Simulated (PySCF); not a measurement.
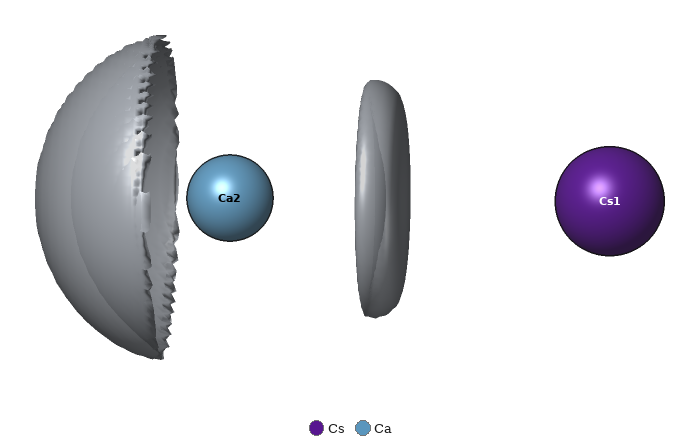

CsCa (doublet). Isosurface of the electron localisation function at 0.85 (grey), seen from one side. Core shells and regions of very low density are left out.

Core potentials replace the inner electrons of Cs.

Level of theory: PBE0/def2-SVPD, non-relativistic Hamiltonian with scalar-relativistic core potentials where named, at a bond length of 4.718 Å (PySCF).

```yaml
atoms:
  - { symbol: Cs, position_ang: [0.0000, 0.0000, -1.0907] }
  - { symbol: Ca, position_ang: [0.0000, 0.0000, 3.6273] }
```

**Identify the bonds, lone pairs and shells in this picture.**

The ELF exceeds this value in one lobe of the valence shell of Ca pointing towards Cs (polar bonds) and one region wrapped around Ca (its valence shell).
